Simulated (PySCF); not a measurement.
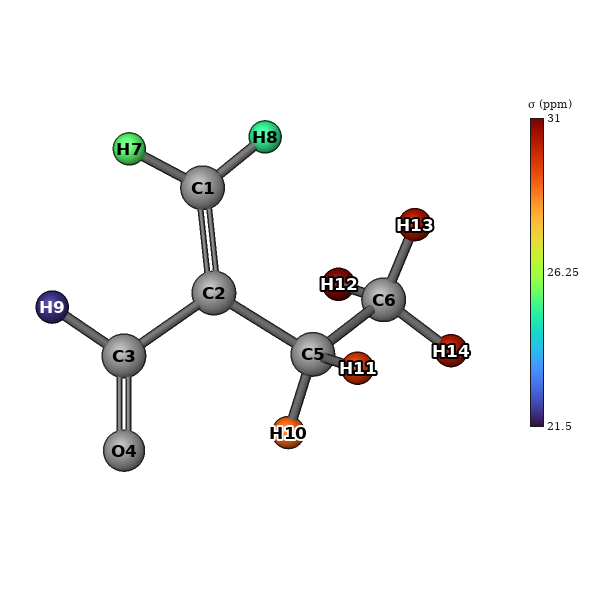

Atoms are coloured by their isotropic NMR shieldings (H only, the others grey). Geometry: an image of a reaction path computed with GFN2-xTB, not a minimum. Properties computed with GIAO PBE0/pcSseg-1 NMR shielding, non-relativistic, gas phase (PySCF 2.14.0).

List the isotropic NMR shieldings of the H atoms.

| atom | σ (ppm) |
| --- | --- |
| H7 | 25.51 |
| H8 | 25.12 |
| H9 | 21.93 |
| H10 | 28.98 |
| H11 | 29.71 |
| H12 | 30.93 |
| H13 | 30.37 |
| H14 | 30.34 |

Timing: the PBE0/pcSseg-1 NMR shielding run behind this (14 atoms in its input) took 36 s (wall time) on one thread (processor not recorded).
